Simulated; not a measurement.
**Run report: SiBr4, single-point calculation**

SiBr4, computed with MP2/def2-TZVP, RHF.

The geometry comes from this level: PBE0-D4/def2-TZVP.

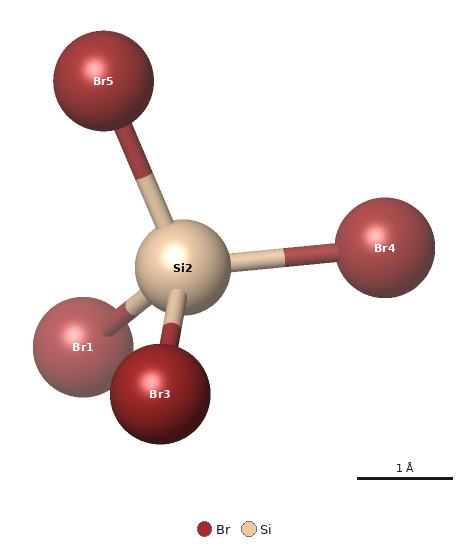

Fig. 1: The input geometry (ball-and-stick view, seen at a tilt; atoms are numbered from 1 in the order of the input). Bond lengths as drawn: Br–Si 2.19 Å.

## Results in brief

| quantity | value |
| --- | --- |
| outcome | converged |
| total energy | −10579.558584 hartree |
| SCF energy | −10578.806142 hartree |
| MP2 energy | −10579.558584 hartree |
| correlation energy | −0.752441 hartree |
| basis functions | 229 |
| SCF solution under orbital rotations | stable |
| hardware | 1 thread of Arm Neoverse V2, 24 GiB of memory available, shared host |
| wall time | 27 s |
| peak memory | 0.7 GiB |

## The input
```yaml
crystal:
  periodic: [false, false, false]
  atoms:
    - {symbol: Br, position_ang: [-1.198810, 0.110360, 1.834030]}
    - {symbol: Si, position_ang: [0.000020, -0.000000, -0.000090]}
    - {symbol: Br, position_ang: [1.838650, -1.129930, 0.395130]}
    - {symbol: Br, position_ang: [-1.155230, -1.008380, -1.569210]}
    - {symbol: Br, position_ang: [0.515360, 2.027940, -0.659870]}
basis:
  gaussian:
    orbitals: def2-TZVP
correlation:
  method: mp2
  electrons: outside_noble_gas
```

Launched with:
```bash
dft run job.yaml --threads 1 --pin off --max-ram 3480MiB --events-out events.jsonl --progress --plain --runs-dir runs
```

## What the program printed
```
Functional definition: HF
  name "HF"
  exchange = exact_x
  correlation = 0
1534 factors; integrals over basis functions are off by at most 5.8e-4 eV
mean field evaluation 1: about -287861.8059 eV, gradient 2.2e1 eV
mean field evaluation 2: about -287862.1661 eV, gradient 2.4e1 eV
mean field evaluation 4: about -287863.9327 eV, gradient 2.0e0 eV
mean field evaluation 8: about -287863.9799 eV, gradient 1.2e-1 eV
mean field -287863.97996419 eV, -10578.8061424701 hartree, gradient 6.0e-6 eV, S^2 0.000000; 0 other end points of the search recorded, 0 dependent functions left out
61 core orbitals not correlated: weight in the atoms' cores, before any rotation towards them, 1.000 or more for the frozen orbitals, at most 0.000 for the correlated occupied ones
reference -287863.97996419 eV, -10578.8061424701 hartree; 16, 16 occupied and 152, 152 virtual orbitals, 1534 factors
second order -20.47496508 eV of doubles, -0.00000000 eV of singles
Total energy: -287884.45492927 eV, -10579.5585835584 hartree
```
